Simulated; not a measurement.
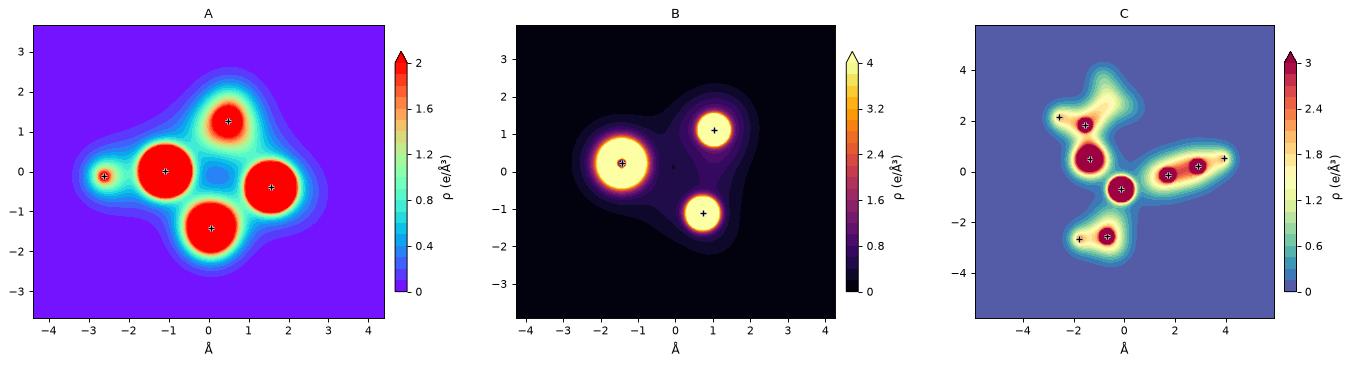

The total electron density of 3 systems, each on a plane through atoms (crosses mark nuclei in the plane).

Computed with isolated molecule in a Gaussian basis; Kohn-Sham density functional theory, functional PBE0.

System 1: CH5GaGeO, the plane of atoms Ga2, C1 and Ge3. Geometry: r2SCAN-D4/def2-SVP.

```
atom    x (Å)    y (Å)    z (Å)
   C   1.0951   1.3606   1.1953
  Ga   1.3671  -0.5778   0.8004
  Ge  -0.7803   1.0064   0.6978
   O  -0.3992  -0.7405   0.3719
   H  -1.2783   1.6981  -0.5844
   H  -1.8123   1.1303   1.8336
   H   1.6353   2.0630   0.5400
   H   1.2594   1.6637   2.2421
   H   2.3823  -1.7464   0.7504
```

System 2: C5H7AlO (SMILES [CH][C][Al-2]([CH3])[O][CH+][CH2+]), the plane of atoms Al6, C3 and H11. Geometry: PBE-D3(BJ)/def2-SVP.

```xyz
14

C     0.9803   -3.1563   -1.3263
C     0.7784   -2.1072   -0.7103
C    -1.3452    0.2170    0.5956
C     3.9135   -0.6664    0.7057
C     3.1212    0.4000    0.9312
Al    0.4344   -0.4823    0.2469
O     1.7724    0.4428    0.8424
H     1.1620   -4.0768   -1.8677
H    -1.9404   -0.5007    1.1992
H    -1.9042    0.3711   -0.3515
H    -1.3122    1.1816    1.1402
H     5.0015   -0.5636    0.8211
H     3.5067   -1.6436    0.4020
H     3.5541    1.3730    1.2343
```

System 3: H6PSbSi2, the plane of atoms Sb2, P1 and Si4. Geometry: PBE0-D3(BJ)/def2-SVP; core potentials replace the inner electrons of Sb.

```yaml
atoms:
  - { symbol: P, position_ang: [1.0628, 0.0878, -1.2325] }
  - { symbol: Sb, position_ang: [-0.5187, -1.3166, 0.3129] }
  - { symbol: Si, position_ang: [-2.3427, -0.9918, -1.4842] }
  - { symbol: Si, position_ang: [-0.1540, 1.1949, 0.3068] }
  - { symbol: H, position_ang: [-3.6934, -1.0003, -0.8424] }
  - { symbol: H, position_ang: [-2.1431, 0.3096, -2.1948] }
  - { symbol: H, position_ang: [-2.2766, -2.1057, -2.4786] }
  - { symbol: H, position_ang: [-1.2192, 2.0889, -0.2221] }
  - { symbol: H, position_ang: [0.5804, 1.7785, 1.4630] }
  - { symbol: H, position_ang: [2.1666, -0.0440, -0.3286] }
```

Which map belongs to which system?

Panel A is system 1, CH5GaGeO: the plane holds C, Ga, Ge, O and H. Ge–O (1.82 Å): ρ at the midpoint is about 0.93 e/Å³. Panel B is system 3, H6PSbSi2: the plane holds P, Sb and Si. Si–P (2.25 Å): ρ is about 0.69 e/Å³ halfway. Panel C is system 2, C5H7AlO: the plane holds C, Al, O and H. C–C (1.23 Å): ρ is about 2.6 e/Å³ halfway.

Cost: 3 timed runs behind this (inputs of 9 to 14 atoms) needed 5.4 to 9.3 s of wall time each, on 2 threads of Arm Neoverse V2 or Intel Xeon 6975P-C (Granite Rapids). Launch command of the longest: `dft run input.yaml --threads 2 --pin off --max-ram 4350MiB --events-out events.jsonl --progress --plain --runs-dir runs`. The hosts were shared with other jobs. The program was a development build.
